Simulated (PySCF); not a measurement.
## Run report: B2PH5, geometry relaxation (part 1 of 3)

B2PH5, SMILES BPB, computed with HF/STO-6G, RHF (PySCF 2.14.0).

The atoms were displaced at random from an optimised geometry. Figures and captions count atoms from 1; the log counts them from 0 in places.

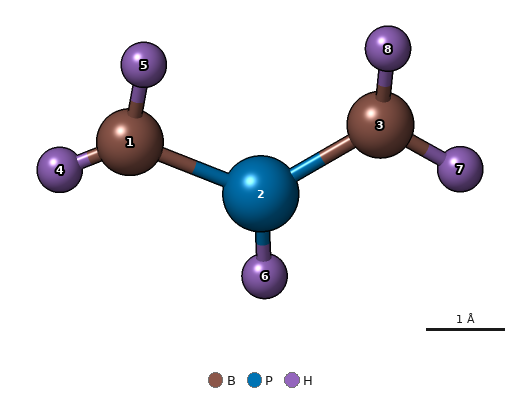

*The structure as given in the input (ball-and-stick view, seen at a tilt; atoms are numbered from 1 in the order of the input).*

Bond lengths as drawn: B–H 0.99 to 1.25 Å, B–P 1.79 to 1.85 Å and H–P 1.26 Å.

**Key numbers**

```tsv
quantity	value
outcome	converged
total energy	−391.691340 hartree
basis functions	24
HOMO	−7.60 eV
LUMO	6.23 eV
dipole moment	0.63 D
hardware	1 thread of Arm Neoverse V2, 24 GiB of memory available, shared host
wall time	6.6 s
peak memory	0.14 GiB
```

**Remarks**

Settings noted for this run: tied set to false; damp set to 0.6; diis_space set to 4.

**The input (run.py)**
```python
# BPB
from pyscf import gto, scf
from pyscf.geomopt.geometric_solver import kernel as optimise

mol = gto.Mole()
mol.atom = '''
B
P 1 1.8545
B 2 1.794198 1 125.03881
H 1 0.994948 2 130.53415 3 169.87538
H 1 1.1813 4 123.45946 2 -179.27371
H 2 1.262641 3 116.96926 5 172.60776
H 3 1.250884 2 115.70217 6 -6.94852
H 3 1.209019 7 120.12798 2 168.82538
'''
mol.verbose = 3
mol.max_memory = 1860
mol.basis = 'sto-6g'
mol.build()

mf = scf.RHF(mol)
mf = mf.density_fit()
mf.diis_start_cycle = 3
mf.diis_space = 4
mf.damp = 0.6
converged, mol_eq = optimise(mf, maxsteps=100)
print('converged:', converged)
print(mol_eq.tostring())

mf.reset(mol_eq)
mol = mol_eq
mf.kernel()
etot = mf.e_tot
print(f'total energy: {etot:.8f} hartree')
mf.analyze()
```

Run as:
```bash
OMP_NUM_THREADS=1 python run.py
```

**The program's output**
```
#|     Arguments passed to driver run_optimizer():      |#
customengine              <pyscf.geomopt.geometric_solver.PySCFEngine object>
maxiter                   100
----------------------------------------------------------
Custom engine selected.
Bonds will be generated from interatomic distances less than 1.20 times sum of covalent radii
24 internal coordinates being used (instead of 24 Cartesians)
Internal coordinate system (atoms numbered from 1):
Distance 1-2
Distance 1-4
Distance 1-5
Distance 2-3
Distance 2-6
Distance 3-7
Distance 3-8
Angle 2-1-4
Angle 4-1-5
Angle 1-2-6
Angle 3-2-6
Angle 2-3-8
Angle 7-3-8
Out-of-Plane 1-2-5-4
Out-of-Plane 2-1-3-6
Out-of-Plane 3-2-7-8
Dihedral 4-1-2-3
Dihedral 4-1-2-6
Dihedral 5-1-2-3
Dihedral 5-1-2-6
Dihedral 1-2-3-7
Dihedral 1-2-3-8
Dihedral 6-2-3-7
Dihedral 6-2-3-8
Translation-X 1-8
Translation-Y 1-8
Translation-Z 1-8
Rotation-A 1-8
Rotation-B 1-8
Rotation-C 1-8
<class 'geometric.internal.Distance'> : 7
<class 'geometric.internal.Angle'> : 6
<class 'geometric.internal.OutOfPlane'> : 3
<class 'geometric.internal.Dihedral'> : 8
<class 'geometric.internal.TranslationX'> : 1
<class 'geometric.internal.TranslationY'> : 1
<class 'geometric.internal.TranslationZ'> : 1
<class 'geometric.internal.RotationA'> : 1
<class 'geometric.internal.RotationB'> : 1
<class 'geometric.internal.RotationC'> : 1
> ===== Optimization Info: ====
> Job type: Energy minimization
> Maximum number of optimization cycles: 100
> Initial / maximum trust radius (Angstrom): 0.100 / 0.300
> Convergence Criteria:
> Will converge when all 5 criteria are reached:
>  |Delta-E| < 1.00e-06
>  RMS-Grad  < 3.00e-04
>  Max-Grad  < 4.50e-04
>  RMS-Disp  < 1.20e-03
>  Max-Disp  < 1.80e-03
> === End Optimization Info ===

Geometry optimization cycle 1
Cartesian coordinates (Angstrom)
 Atom        New coordinates             dX        dY        dZ
   B   0.000000   0.000000   0.000000    0.000000  0.000000  0.000000
   P   1.854500   0.000000   0.000000    0.000000  0.000000  0.000000
   B   2.884605   0.000000   1.469024    0.000000  0.000000  0.000000
   H  -0.646618   0.132929  -0.744404    0.000000  0.000000  0.000000
   H  -0.325677  -0.211898   1.115573    0.000000  0.000000  0.000000
   H   2.425675   0.241360  -1.099894    0.000000  0.000000  0.000000
   H   4.114766   0.106786   1.268997    0.000000  0.000000  0.000000
   H   2.471601  -0.295700   2.566164    0.000000  0.000000  0.000000

WARN: Mole.unit (angstrom) is changed to Bohr

WARN: Even tempered Gaussians are generated as DF auxbasis for  H B P

converged SCF energy = -391.641481774747
--------------- DFRHF_Scanner gradients ---------------
         x                y                z
0 B    -0.1480457940     0.0274381077    -0.1610037498
1 P     0.0752495994     0.0161213181    -0.0678164454
2 B    -0.0398071359     0.0159530347    -0.0040795168
3 H     0.0981512337    -0.0207322726     0.1232413192
4 H     0.0098124063    -0.0050202139     0.0219013460
5 H    -0.0397879577    -0.0196820410     0.0693151600
6 H     0.0542639372     0.0010035508    -0.0137383533
7 H    -0.0098362889    -0.0150814838     0.0321802402
----------------------------------------------
cycle 1: E = -391.641481775  dE = -391.641  norm(grad) = 0.313197
Step    0 : Gradient = 1.107e-01/2.204e-01 (rms/max) Energy = -391.6414817747
Hessian Eigenvalues: 2.30000e-02 2.30000e-02 2.56622e-02 ... 2.65779e-01 3.37108e-01 4.85876e-01

Geometry optimization cycle 2
Cartesian coordinates (Angstrom)
 Atom        New coordinates             dX        dY        dZ
   B   0.067640  -0.024877   0.132975    0.067640 -0.024877  0.132975
   P   1.857936  -0.018456   0.016209    0.003436 -0.018456  0.016209
   B   2.919201  -0.015846   1.438812    0.034596 -0.015846 -0.030212
   H  -0.578972   0.147344  -0.779670    0.067646  0.014415 -0.035267
   H  -0.485882  -0.211140   1.130191   -0.160206  0.000758  0.014618
   H   2.429753   0.259237  -1.181469    0.004078  0.017877 -0.081575
   H   4.071687   0.114840   1.334324   -0.043080  0.008054  0.065327
   H   2.497490  -0.277627   2.484088    0.025889  0.018074 -0.082076

WARN: Even tempered Gaussians are generated as DF auxbasis for  H B P

converged SCF energy = -391.685900258069
--------------- DFRHF_Scanner gradients ---------------
         x                y                z
0 B    -0.0102505852     0.0001427492    -0.0079345743
1 P     0.0118595960     0.0041238899    -0.0106860333
2 B    -0.0122829770     0.0091436707    -0.0025181963
3 H     0.0062784358    -0.0015536030     0.0147732669
4 H    -0.0073320712    -0.0003369244    -0.0006485815
5 H     0.0012382376    -0.0039852838     0.0026909474
6 H     0.0088323935    -0.0021264545     0.0006717236
7 H     0.0016569706    -0.0054080441     0.0036514474
----------------------------------------------
cycle 2: E = -391.685900258  dE = -0.0444185  norm(grad) = 0.0338831
Step    1 : Displace = 9.917e-02/1.609e-01 (rms/max) Trust = 1.000e-01 (=) Grad = 1.198e-02/1.649e-02 (rms/max) E (change) = -391.6859002581 (-4.442e-02) Quality = 0.775
Hessian Eigenvalues: 2.29982e-02 2.30000e-02 2.56760e-02 ... 2.67539e-01 3.62856e-01 5.02272e-01

Geometry optimization cycle 3
Cartesian coordinates (Angstrom)
 Atom        New coordinates             dX        dY        dZ
   B   0.053148  -0.017086   0.089091   -0.014492  0.007791 -0.043885
   P   1.815657  -0.045471   0.081086   -0.042279 -0.027016  0.064877
   B   2.943397  -0.077050   1.449231    0.024196 -0.061204  0.010419
   H  -0.592370   0.150611  -0.856066   -0.013399  0.003267 -0.076395
   H  -0.416141  -0.213801   1.118409    0.069741 -0.002661 -0.011781
   H   2.375512   0.292954  -1.116257   -0.054241  0.033717  0.065212
   H   4.057531   0.107421   1.296979   -0.014156 -0.007420 -0.037345
   H   2.542120  -0.224101   2.512987    0.044631  0.053526  0.028899

WARN: Even tempered Gaussians are generated as DF auxbasis for  H B P

converged SCF energy = -391.685720023259
--------------- DFRHF_Scanner gradients ---------------
         x                y                z
0 B     0.0043631016     0.0019176737    -0.0098938069
1 P    -0.0115482903    -0.0010153676     0.0203086775
2 B     0.0105246734    -0.0066721262    -0.0052003153
3 H    -0.0038409830     0.0001539493    -0.0033541696
4 H     0.0094753619    -0.0002822800     0.0008732453
5 H    -0.0012758833     0.0010744902    -0.0027510457
6 H    -0.0085786427     0.0013740507     0.0032516834
7 H     0.0008806624     0.0034496099    -0.0032342688
----------------------------------------------
cycle 3: E = -391.685720023  dE = 0.000180235  norm(grad) = 0.0329539
Step    2 : Displace = 7.077e-02/9.069e-02 (rms/max) Trust = 1.414e-01 (+) Grad = 1.165e-02/2.338e-02 (rms/max) E (change) = -391.6857200233 (+1.802e-04) Quality = -0.053
Hessian Eigenvalues: 2.23244e-02 2.30056e-02 2.48524e-02 ... 3.53203e-01 4.06716e-01 4.89707e-01

Geometry optimization cycle 4
Cartesian coordinates (Angstrom)
 Atom        New coordinates             dX        dY        dZ
   B   0.067939  -0.022135   0.118241    0.014791 -0.005049  0.029150
   P   1.837790  -0.046081   0.045107    0.022134 -0.000610 -0.035979
   B   2.928919  -0.073672   1.445390   -0.014478  0.003378 -0.003841
   H  -0.571611   0.151544  -0.824050    0.020759  0.000933  0.032016
   H  -0.440540  -0.214600   1.132644   -0.024399 -0.000799  0.014235
   H   2.395917   0.294387  -1.148640    0.020405  0.001433 -0.032383
   H   4.052730   0.112899   1.302343   -0.004801  0.005479  0.005364
   H   2.507708  -0.228866   2.504426   -0.034412 -0.004765 -0.008561

WARN: Even tempered Gaussians are generated as DF auxbasis for  H B P

converged SCF energy = -391.687598821489
--------------- DFRHF_Scanner gradients ---------------
         x                y                z
0 B     0.0020498466     0.0002876685    -0.0024218035
1 P    -0.0021537419     0.0028342019     0.0040104999
2 B     0.0019436267    -0.0071995772    -0.0007298520
3 H    -0.0005503220    -0.0002786771    -0.0002426708
4 H     0.0018085396    -0.0001048414     0.0003793265
5 H    -0.0003671214    -0.0003191172    -0.0008479764
6 H    -0.0030676864     0.0021602934     0.0000571892
7 H     0.0003368588     0.0026200491    -0.0002047130
----------------------------------------------
cycle 4: E = -391.687598821  dE = -0.0018788  norm(grad) = 0.0109987
Step    3 : Displace = 3.201e-02/4.224e-02 (rms/max) Trust = 3.539e-02 (-) Grad = 3.889e-03/7.493e-03 (rms/max) E (change) = -391.6875988215 (-1.879e-03) Quality = 0.920
Hessian Eigenvalues: 2.23317e-02 2.30045e-02 2.48767e-02 ... 3.58348e-01 4.70319e-01 4.88272e-01

Geometry optimization cycle 5
Cartesian coordinates (Angstrom)
 Atom        New coordinates             dX        dY        dZ
   B   0.062943  -0.027448   0.126425   -0.004996 -0.005312  0.008185
   P   1.839870  -0.045795   0.041130    0.002080  0.000286 -0.003977
   B   2.935879  -0.034554   1.440780    0.006959  0.039117 -0.004609
   H  -0.567793   0.144059  -0.820990    0.003819 -0.007485  0.003060
   H  -0.469014  -0.208412   1.131476   -0.028474  0.006188 -0.001168
   H   2.393538   0.294483  -1.153662   -0.002380  0.000096 -0.005022
   H   4.076184   0.096760   1.322143    0.023454 -0.016139  0.019800
   H   2.507246  -0.245617   2.488156   -0.000462 -0.016751 -0.016269

WARN: Even tempered Gaussians are generated as DF auxbasis for  H B P

converged SCF energy = -391.687762866718
--------------- DFRHF_Scanner gradients ---------------
         x                y                z
0 B    -0.0005640478    -0.0018044259    -0.0004511806
1 P    -0.0012515524     0.0018440221     0.0004001690
2 B    -0.0007148693     0.0042269419    -0.0017291879
3 H    -0.0000001899     0.0003011203     0.0008299817
4 H    -0.0007792361     0.0002495002    -0.0003090813
5 H     0.0007876573    -0.0012299775     0.0002541831
6 H     0.0020247426    -0.0018465012     0.0016180302
7 H     0.0004974955    -0.0017406799    -0.0006129141
----------------------------------------------
cycle 5: E = -391.687762867  dE = -0.000164045  norm(grad) = 0.00691343
Step    4 : Displace = 2.358e-02/3.993e-02 (rms/max) Trust = 5.004e-02 (+) Grad = 2.444e-03/4.623e-03 (rms/max) E (change) = -391.6877628667 (-1.640e-04) Quality = 0.331
Hessian Eigenvalues: 2.08661e-02 2.27106e-02 2.30196e-02 ... 3.57092e-01 4.49192e-01 4.87968e-01

Geometry optimization cycle 6
Cartesian coordinates (Angstrom)
 Atom        New coordinates             dX        dY        dZ
   B   0.072711  -0.025606   0.128853    0.009769  0.001842  0.002428
   P   1.846754  -0.064551   0.029227    0.006884 -0.018756 -0.011903
   B   2.923307  -0.046837   1.443453   -0.012572 -0.012283  0.002672
   H  -0.566015   0.152596  -0.813591    0.001778  0.008537  0.007398
   H  -0.443361  -0.210447   1.141164    0.025653 -0.002034  0.009687
   H   2.397663   0.300610  -1.159859    0.004126  0.006127 -0.006196
   H   4.057021   0.107637   1.313091   -0.019163  0.010877 -0.009052
   H   2.490772  -0.239926   2.493122   -0.016474  0.005691  0.004966

WARN: Even tempered Gaussians are generated as DF auxbasis for  H B P

converged SCF energy = -391.688008909832
--------------- DFRHF_Scanner gradients ---------------
         x                y                z
0 B     0.0005448227    -0.0014230932     0.0010828877
1 P     0.0003235268     0.0030121421    -0.0005183931
2 B    -0.0009964670     0.0003620592     0.0005363770
3 H     0.0000223891     0.0000742025    -0.0004339973
4 H     0.0001002888     0.0001617074    -0.0000296305
5 H     0.0000968481    -0.0010428394    -0.0003416784
6 H    -0.0001916319    -0.0006866245    -0.0004912127
7 H     0.0001002234    -0.0004575541     0.0001956472
----------------------------------------------
cycle 6: E = -391.68800891  dE = -0.000246043  norm(grad) = 0.00409939
Step    5 : Displace = 1.883e-02/2.740e-02 (rms/max) Trust = 5.004e-02 (=) Grad = 1.449e-03/3.073e-03 (rms/max) E (change) = -391.6880089098 (-2.460e-04) Quality = 1.196
Hessian Eigenvalues: 1.38505e-02 2.27121e-02 2.30427e-02 ... 3.67001e-01 4.86033e-01 5.12996e-01

Geometry optimization cycle 7
Cartesian coordinates (Angstrom)
 Atom        New coordinates             dX        dY        dZ
   B   0.076190  -0.025171   0.131295    0.003478  0.000435  0.002442
   P   1.850588  -0.101974   0.021211    0.003834 -0.037423 -0.008016
   B   2.923707  -0.061911   1.439276    0.000400 -0.015074 -0.004177
   H  -0.561645   0.172019  -0.807620    0.004369  0.019423  0.005971
   H  -0.442336  -0.212753   1.142336    0.001025 -0.002306  0.001172
   H   2.395292   0.305133  -1.156533   -0.002372  0.004524  0.003326
   H   4.052745   0.131846   1.315498   -0.004276  0.024208  0.002407
   H   2.484313  -0.233712   2.489998   -0.006459  0.006213 -0.003125

WARN: Even tempered Gaussians are generated as DF auxbasis for  H B P

converged SCF energy = -391.688195181645
--------------- DFRHF_Scanner gradients ---------------
         x                y                z
0 B     0.0002365299    -0.0012025966     0.0007842463
1 P     0.0008258784     0.0043042129    -0.0005000582
2 B    -0.0003320644    -0.0045740244    -0.0001623812
3 H     0.0001648446    -0.0002799874    -0.0002753098
4 H    -0.0002090674     0.0002484688     0.0001425842
5 H    -0.0001777096    -0.0009633862     0.0000604864
6 H    -0.0000082360     0.0010801729    -0.0003984906
7 H    -0.0005001756     0.0013871400     0.0003489230
----------------------------------------------
cycle 7: E = -391.688195182  dE = -0.000186272  norm(grad) = 0.00689392
Step    6 : Displace = 1.910e-02/3.865e-02 (rms/max) Trust = 7.077e-02 (+) Grad = 2.437e-03/4.589e-03 (rms/max) E (change) = -391.6881951816 (-1.863e-04) Quality = 1.387
Hessian Eigenvalues: 3.05488e-03 2.25085e-02 2.30296e-02 ... 3.64513e-01 4.78649e-01 4.89835e-01

Geometry optimization cycle 8
Cartesian coordinates (Angstrom)
 Atom        New coordinates             dX        dY        dZ
   B   0.127875  -0.023740   0.157345    0.051685  0.001431  0.026051
   P   1.884894  -0.261778  -0.052639    0.034306 -0.159804 -0.073850
   B   2.877642  -0.080356   1.419106   -0.046064 -0.018445 -0.020170
   H  -0.534903   0.263503  -0.740888    0.026743  0.091485  0.066732
   H  -0.358283  -0.227023   1.181927    0.084053 -0.014270  0.039590
   H   2.403422   0.306842  -1.174516    0.008130  0.001709 -0.017983
   H   3.982307   0.231856   1.331402   -0.070438  0.100011  0.015904
   H   2.395898  -0.235829   2.453723   -0.088415 -0.002116 -0.036275

WARN: Even tempered Gaussians are generated as DF auxbasis for  H B P

converged SCF energy = -391.688793606323
--------------- DFRHF_Scanner gradients ---------------
         x                y                z
0 B     0.0036270586    -0.0013426731     0.0044749399
1 P     0.0033763469     0.0095848181    -0.0023526178
2 B    -0.0030837333    -0.0115607475     0.0010657576
3 H     0.0009886894    -0.0010441518    -0.0011642369
4 H    -0.0003596919     0.0002406451     0.0005085027
5 H    -0.0009315392    -0.0022786053    -0.0001181584
6 H    -0.0019011602     0.0027356029    -0.0027518241
7 H    -0.0017159703     0.0036651116     0.0003376371
----------------------------------------------
cycle 8: E = -391.688793606  dE = -0.000598425  norm(grad) = 0.0182534
Step    7 : Displace = 1.034e-01/1.802e-01 (rms/max) Trust = 1.001e-01 (+) Grad = 6.454e-03/1.201e-02 (rms/max) E (change) = -391.6887936063 (-5.984e-04) Quality = 1.511
Hessian Eigenvalues: 1.93853e-03 2.27785e-02 2.30719e-02 ... 3.74549e-01 4.88091e-01 8.09135e-01

Geometry optimization cycle 9
Cartesian coordinates (Angstrom)
 Atom        New coordinates             dX        dY        dZ
   B   0.213278  -0.023685   0.198045    0.085402  0.000055  0.040700
   P   1.927650  -0.441535  -0.144914    0.042756 -0.179757 -0.092275
   B   2.797246  -0.081816   1.385323   -0.080396 -0.001460 -0.033783
   H  -0.467665   0.385337  -0.637947    0.067238  0.121834  0.102941
   H  -0.242476  -0.250597   1.232020    0.115807 -0.023573  0.050094
   H   2.414659   0.282681  -1.191840    0.011237 -0.024162 -0.017324
   H   3.858080   0.360483   1.335432   -0.124227  0.128626  0.004030
   H   2.278081  -0.257392   2.399342   -0.117817 -0.021563 -0.054381

WARN: Even tempered Gaussians are generated as DF auxbasis for  H B P

converged SCF energy = -391.68837593585
--------------- DFRHF_Scanner gradients ---------------
         x                y                z
0 B     0.0096172558    -0.0006253666     0.0099186047
1 P     0.0057349648     0.0130946405    -0.0050541862
2 B    -0.0085043795    -0.0117155040     0.0019973185
3 H     0.0013691080    -0.0023958910    -0.0019354811
4 H    -0.0010041289     0.0002683902     0.0006295391
5 H    -0.0011090759    -0.0036118024    -0.0007622012
6 H    -0.0031680659     0.0012571332    -0.0055204942
7 H    -0.0029356783     0.0037284001     0.0007269002
----------------------------------------------
cycle 9: E = -391.688375936  dE = 0.00041767  norm(grad) = 0.0269734
Step    8 : Displace = 1.396e-01/2.076e-01 (rms/max) Trust = 1.415e-01 (+) Grad = 9.537e-03/1.516e-02 (rms/max) E (change) = -391.6883759358 (+4.177e-04) Quality = -0.705
Hessian Eigenvalues: 9.74750e-03 2.29876e-02 2.62775e-02 ... 3.68549e-01 4.88042e-01 7.36030e-01

Geometry optimization cycle 10
Cartesian coordinates (Angstrom)
 Atom        New coordinates             dX        dY        dZ
   B   0.165703  -0.023786   0.169671   -0.047574 -0.000101 -0.028374
   P   1.902183  -0.422521  -0.092585   -0.025467  0.019013  0.052329
   B   2.848364  -0.081817   1.400941    0.051118 -0.000001  0.015619
   H  -0.487487   0.360586  -0.699552   -0.019822 -0.024751 -0.061605
   H  -0.327808  -0.239434   1.188301   -0.085331  0.011163 -0.043720
   H   2.391922   0.296692  -1.142771   -0.022737  0.014012  0.049069
   H   3.918406   0.333772   1.316828    0.060326 -0.026711 -0.018604
   H   2.367569  -0.250014   2.434627    0.089488  0.007377  0.035285

WARN: Even tempered Gaussians are generated as DF auxbasis for  H B P

converged SCF energy = -391.690273963237
```
